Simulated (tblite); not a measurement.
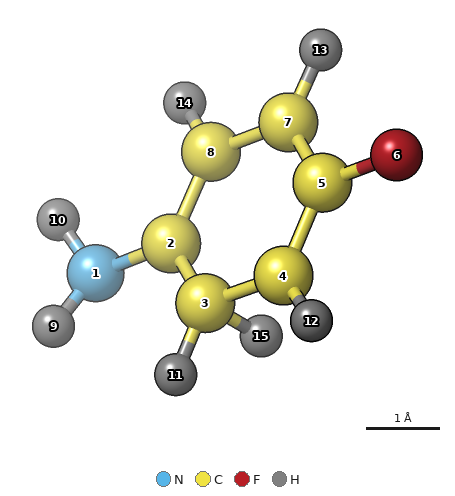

Figure 1. The starting structure (ball-and-stick view, seen at a tilt; atoms are numbered from 1 in the order of the input). Bond lengths as drawn: C–C 1.38 to 1.41 Å, C–F 1.34 Å, C–H 1.07 to 1.10 Å, C–N 1.41 Å and H–N 1.00 to 1.01 Å.

**Run report: C₆H₇FN (charge +1), geometry relaxation**

The run: geometry relaxation of C₆H₇FN, charge +1, SMILES [NH2+]=C1C=CC(F)=CC1. Method and program: GFN2-xTB geometry optimisation, gas phase (tblite 0.8.0).

**The input**
```
{"job": {"kind": "relax", "xc": "GFN2-xTB", "basis": "xTB"}, "charge": 1, "multiplicity": 1}
N      2.311100    -0.278900    -0.336600
C      0.922900    -0.101900    -0.160600
C      0.371000     1.161300    -0.113000
C     -1.022900     1.347200     0.007700
C     -1.837000     0.210400     0.164300
F     -3.165400     0.367100     0.286000
C     -1.290000    -1.057500     0.123100
C      0.095400    -1.213400    -0.005800
H      2.881500     0.512900    -0.084200
H      2.674400    -1.152300    -0.004600
H      0.984900     2.046600    -0.224900
H     -1.479500     2.319900     0.046800
H     -1.961700    -1.924600     0.251000
H      0.516700    -2.231100    -0.038600
H      0.148700     1.238700    -1.155800
```

The first line tells a small driver script what to run in tblite; the rest is the geometry in Å.

Launched with:
```bash
OMP_NUM_THREADS=1 python <driver script> task.json out
```

**What the program printed**
```
step      E/eV     max force
  0    -641.04921    5.107
  1    -641.55407    2.113
  2    -641.77807    1.601
  3    -642.08802    1.337
  4    -642.16988    1.143
  5    -642.26697    0.624
  6    -642.29442    0.526
  7    -642.33152    0.430
  8    -642.35003    0.383
  9    -642.36219    0.321
 10    -642.37512    0.321
 11    -642.38930    0.411
 12    -642.39943    0.263
 13    -642.40629    0.209
 14    -642.41219    0.202
 15    -642.41780    0.214
 16    -642.42188    0.160
 17    -642.42458    0.175
 18    -642.42698    0.142
 19    -642.42997    0.188
 20    -642.43298    0.187
 21    -642.43570    0.150
 22    -642.43851    0.172
 23    -642.44183    0.153
 24    -642.44505    0.168
 25    -642.44753    0.148
 26    -642.44955    0.114
 27    -642.45147    0.114
 28    -642.45331    0.173
 29    -642.45516    0.120
 30    -642.45671    0.094
 31    -642.45799    0.098
 32    -642.45909    0.088
 33    -642.46033    0.129
 34    -642.46166    0.096
 35    -642.46289    0.074
 36    -642.46376    0.093
 37    -642.46452    0.075
 38    -642.46541    0.088
 39    -642.46649    0.089
 40    -642.46770    0.090
 41    -642.46889    0.093
 42    -642.46988    0.089
 43    -642.47089    0.105
 44    -642.47199    0.108
 45    -642.47337    0.108
 46    -642.47463    0.069
 47    -642.47531    0.062
 48    -642.47564    0.053
 49    -642.47593    0.043
 50    -642.47617    0.037
 51    -642.47639    0.035
 52    -642.47660    0.038
 53    -642.47683    0.039
 54    -642.47707    0.046
 55    -642.47730    0.046
 56    -642.47749    0.030
 57    -642.47763    0.028
 58    -642.47775    0.033
 59    -642.47785    0.032
 60    -642.47790    0.020
 61    -642.47793    0.012
 62    -642.47795    0.011
 63    -642.47796    0.014
 64    -642.47798    0.011
 65    -642.47799    0.006
```

**Trajectory as extended XYZ (Å, eV, eV/Å), 7 of the 66 frames kept, from step=0 to step=65**
```
15
Properties=species:S:1:pos:R:3:forces:R:3 step=0 energy=-641.04921
N     2.3111   -0.2789   -0.3366   -2.6000   0.6030   0.7420
C     0.9229   -0.1019   -0.1606    3.9370  -3.1520   0.8060
C     0.3710    1.1613   -0.1130    0.3850   2.5360  -1.1340
C    -1.0229    1.3472    0.0077   -2.9460  -1.1120   1.5450
C    -1.8370    0.2104    0.1643   -0.2140   1.8010  -0.2140
F    -3.1654    0.3671    0.2860    0.7750  -0.0740  -0.0580
C    -1.2900   -1.0575    0.1231    0.7460  -1.2160   0.2460
C     0.0954   -1.2134   -0.0058   -0.9660  -0.9480  -0.1740
H     2.8815    0.5129   -0.0842    0.1420   0.0870  -0.1870
H     2.6744   -1.1523   -0.0046    0.1600  -0.3510  -0.2260
H     0.9849    2.0466   -0.2249    0.6840   0.4490   1.3770
H    -1.4795    2.3199    0.0468   -0.0030   0.1840  -0.0350
H    -1.9617   -1.9246    0.2510    0.5310   0.5210  -0.1360
H     0.5167   -2.2311   -0.0386   -0.2520   0.6790   0.0600
H     0.1487    1.2387   -1.1558   -0.3790  -0.0100  -2.6110
15
Properties=species:S:1:pos:R:3:forces:R:3 step=11 energy=-642.38930
N     2.2529   -0.2680   -0.0958   -0.0470   0.0070  -0.1910
C     0.9457   -0.1375   -0.1298   -0.0270   0.0870  -0.0200
C     0.3357    1.1895   -0.3504    0.0200   0.3950  -0.1120
C    -1.0898    1.3477    0.0212    0.0840  -0.0760   0.0900
C    -1.8397    0.2333    0.1836    0.0010   0.2490  -0.0730
F    -3.1476    0.3269    0.3738   -0.0350  -0.0680   0.1470
C    -1.2623   -1.0632    0.1377   -0.1200  -0.0580  -0.1590
C     0.0791   -1.2461   -0.0097    0.0550   0.0950   0.0690
H     2.8811    0.5222   -0.1768   -0.0790  -0.0380   0.0150
H     2.6701   -1.1877   -0.0902    0.0740  -0.0650   0.0830
H     0.9606    2.0188   -0.0051   -0.0580  -0.0580   0.1090
H    -1.5124    2.3413    0.1100    0.0380  -0.1590  -0.1550
H    -1.9282   -1.9044    0.2266   -0.0830  -0.1400   0.0750
H     0.4970   -2.2351    0.0138    0.0580  -0.1970   0.0440
H     0.3081    1.3069   -1.4544    0.1190   0.0260   0.0770
15
Properties=species:S:1:pos:R:3:forces:R:3 step=22 energy=-642.43851
N     2.2374   -0.2845   -0.1633    0.0000   0.0310   0.0600
C     0.9320   -0.1361   -0.1642   -0.0210  -0.0440  -0.0430
C     0.3426    1.2096   -0.3701    0.0180  -0.0610   0.0370
C    -1.0917    1.3333   -0.0363   -0.0350  -0.0050   0.0190
C    -1.8359    0.2289    0.1818   -0.0470  -0.0510   0.0120
F    -3.1261    0.3265    0.4694   -0.0530   0.0040  -0.0290
C    -1.2727   -1.0784    0.1373   -0.0170   0.0040  -0.0890
C     0.0712   -1.2476   -0.0178    0.0120  -0.0480   0.1650
H     2.8524    0.5156   -0.2160    0.0710  -0.0230  -0.0570
H     2.6632   -1.1965   -0.0516   -0.0290   0.0460  -0.0440
H     0.9198    1.9945    0.1246    0.0460   0.0250   0.0160
H    -1.5345    2.3154    0.0117   -0.0070   0.0290  -0.0730
H    -1.9381   -1.9252    0.2417    0.0350   0.0430   0.0840
H     0.5006   -2.2358    0.0568    0.0020  -0.0100  -0.0990
H     0.4300    1.4247   -1.4495    0.0220   0.0610   0.0420
15
Properties=species:S:1:pos:R:3:forces:R:3 step=32 energy=-642.45909
N     2.2356   -0.2886   -0.1826   -0.0120  -0.0250  -0.0440
C     0.9295   -0.1360   -0.1709   -0.0240  -0.0270  -0.0240
C     0.3450    1.2164   -0.3451   -0.0100  -0.0840   0.0260
C    -1.1067    1.3242   -0.0831   -0.0020  -0.0020   0.0210
C    -1.8420    0.2245    0.1889   -0.0170  -0.0430  -0.0040
F    -3.1374    0.3161    0.4566   -0.0220   0.0390  -0.0610
C    -1.2705   -1.0799    0.1820    0.0150   0.0230  -0.0240
C     0.0708   -1.2469    0.0028    0.0240  -0.0460   0.0260
H     2.8669    0.4897   -0.3126   -0.0010   0.0240   0.0020
H     2.6536   -1.2025   -0.0657   -0.0160  -0.0060  -0.0310
H     0.8927    1.9466    0.2602   -0.0290   0.0610   0.0290
H    -1.5637    2.3000   -0.1370   -0.0170   0.0140   0.0310
H    -1.9302   -1.9269    0.3233    0.0510   0.0650   0.0260
H     0.4952   -2.2404    0.0194    0.0190   0.0240   0.0270
H     0.5114    1.5480   -1.3817    0.0400  -0.0170   0.0010
15
Properties=species:S:1:pos:R:3:forces:R:3 step=43 energy=-642.47089
N     2.2296   -0.2996   -0.2539    0.0130  -0.0180   0.0170
C     0.9267   -0.1386   -0.1748    0.0040   0.0080   0.0100
C     0.3471    1.2201   -0.3140   -0.0370  -0.0610   0.0770
C    -1.1153    1.3203   -0.1233    0.0130  -0.0090   0.0690
C    -1.8483    0.2203    0.1539   -0.0290  -0.0090  -0.0250
F    -3.1558    0.3187    0.3541   -0.0100  -0.0410  -0.0020
C    -1.2649   -1.0775    0.2204    0.0000   0.0280  -0.0240
C     0.0770   -1.2472    0.0442   -0.0120   0.0240  -0.0380
H     2.8640    0.4769   -0.3815   -0.0160   0.0080  -0.0320
H     2.6409   -1.2185   -0.1562    0.0120  -0.0030  -0.0230
H     0.8311    1.9143    0.3837    0.0540   0.0200   0.0280
H    -1.5810    2.2937   -0.1829    0.0280  -0.0420  -0.0340
H    -1.9139   -1.9203    0.4156    0.0000   0.0320  -0.0180
H     0.5098   -2.2368    0.0723   -0.0150   0.0210   0.0710
H     0.6034    1.6185   -1.3031   -0.0050   0.0440  -0.0770
15
Properties=species:S:1:pos:R:3:forces:R:3 step=54 energy=-642.47707
N     2.2285   -0.3042   -0.2848    0.0040   0.0080  -0.0040
C     0.9284   -0.1398   -0.1670    0.0100  -0.0050   0.0080
C     0.3492    1.2208   -0.2849    0.0360   0.0270   0.0100
C    -1.1158    1.3208   -0.1174    0.0130  -0.0120   0.0090
C    -1.8551    0.2165    0.1252   -0.0090   0.0140   0.0010
F    -3.1689    0.2997    0.2825   -0.0170   0.0100  -0.0040
C    -1.2651   -1.0743    0.2244    0.0020   0.0000   0.0050
C     0.0797   -1.2436    0.0749   -0.0010   0.0180   0.0200
H     2.8559    0.4741   -0.4368   -0.0100  -0.0120  -0.0200
H     2.6431   -1.2249   -0.2227   -0.0090   0.0130   0.0140
H     0.8349    1.8991    0.4318   -0.0250  -0.0260   0.0030
H    -1.5771    2.2945   -0.1933    0.0080  -0.0280   0.0080
H    -1.9154   -1.9132    0.4273   -0.0060  -0.0050  -0.0160
H     0.5122   -2.2297    0.1566    0.0080   0.0030  -0.0090
H     0.6157    1.6485   -1.2615   -0.0030  -0.0050  -0.0250
15
Properties=species:S:1:pos:R:3:forces:R:3 step=65 energy=-642.47799
N     2.2277   -0.3049   -0.2942    0.0010   0.0010  -0.0010
C     0.9295   -0.1387   -0.1617    0.0000  -0.0030   0.0010
C     0.3512    1.2220   -0.2792    0.0050  -0.0020  -0.0030
C    -1.1146    1.3188   -0.1176    0.0040   0.0000  -0.0040
C    -1.8563    0.2160    0.1227    0.0000   0.0020  -0.0020
F    -3.1715    0.3018    0.2686   -0.0010  -0.0040   0.0000
C    -1.2656   -1.0743    0.2277   -0.0020   0.0030  -0.0010
C     0.0810   -1.2405    0.0896   -0.0020  -0.0020   0.0000
H     2.8515    0.4700   -0.4734    0.0010  -0.0010  -0.0010
H     2.6433   -1.2240   -0.2208   -0.0020   0.0010   0.0040
H     0.8273    1.8917    0.4508    0.0000   0.0000   0.0010
H    -1.5765    2.2911   -0.1974   -0.0020   0.0010   0.0040
H    -1.9171   -1.9154    0.4189    0.0040   0.0010   0.0020
H     0.5156   -2.2257    0.1718   -0.0010   0.0000   0.0000
H     0.6248    1.6566   -1.2510   -0.0040   0.0030   0.0010
```

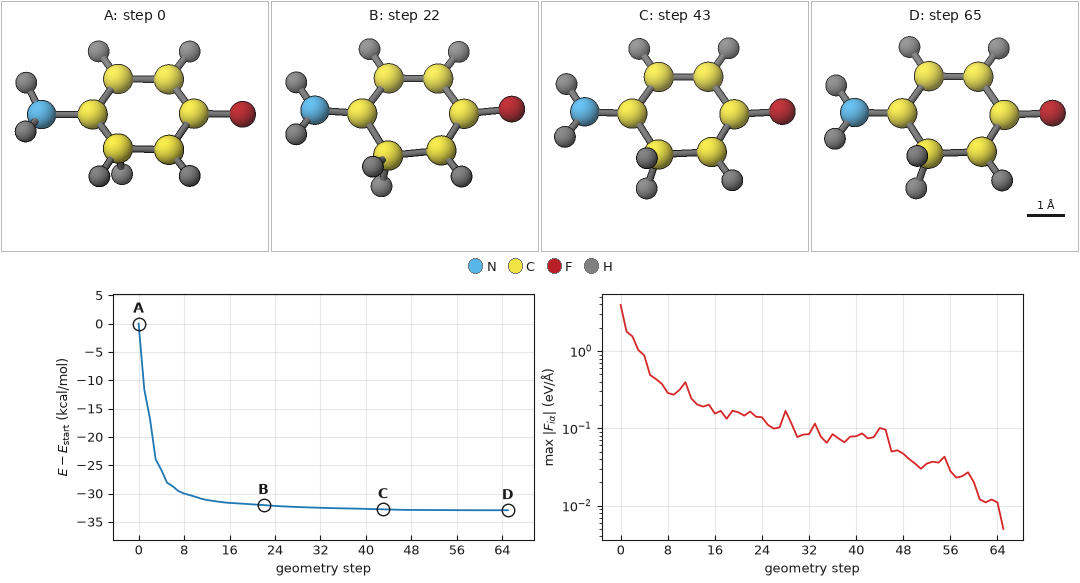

Figure 2. Frames of the relaxation (ball-and-stick view, seen at a tilt) above the curves, on which the letters mark them (steps are counted from 0).

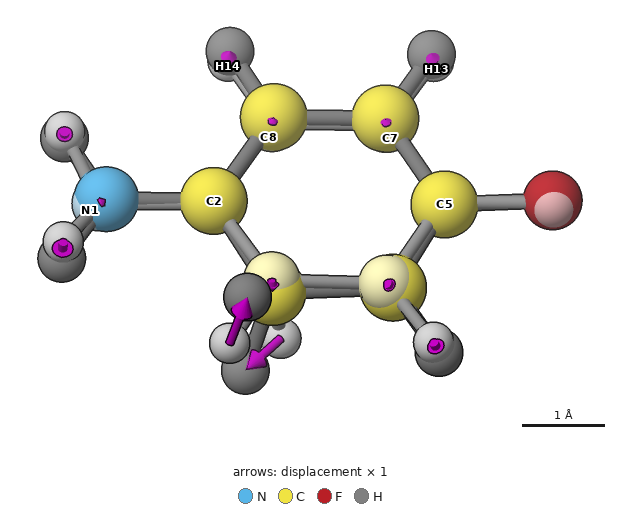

Figure 3. Start (faint) and end (solid) with the displacements as pink arrows, at true length (ball-and-stick view, seen at a tilt). The two geometries are laid on each other by the best rigid fit. Over 65 geometry steps the energy falls by 32.9 kcal/mol. The largest force component goes from 3.9 to 0.005 eV/Å. H11 moves most after the best rigid fit: 0.73 Å. Largest moves by element: H 0.73 Å, C 0.17 Å, N 0.10 Å, F 0.08 Å. Among the contacts that change: C2–C3 1.379 → 1.483 Å, N1–C2 1.410 → 1.315 Å, C3–C4 1.411 → 1.478 Å, C4–C5 1.407 → 1.351 Å. Among the angles that change: C4–C3–H15 82.4° → 108.5°, H11–C3–H15 87.6° → 103.8°, C2–C3–H15 96.7° → 109.6°. (Atoms are counted from 1 in the order of the input.)

**Summary**

```json
{"quantity": "outcome", "value": "converged"}
{"quantity": "total energy", "value": "−642.4780 eV"}
{"quantity": "hardware", "value": "1 CPU thread, shared host"}
{"quantity": "wall time", "value": "1.2 s"}
{"quantity": "peak memory", "value": "0.6 GiB"}
```

Hardware used: one thread of Arm Neoverse N1. The machine was shared with other jobs.
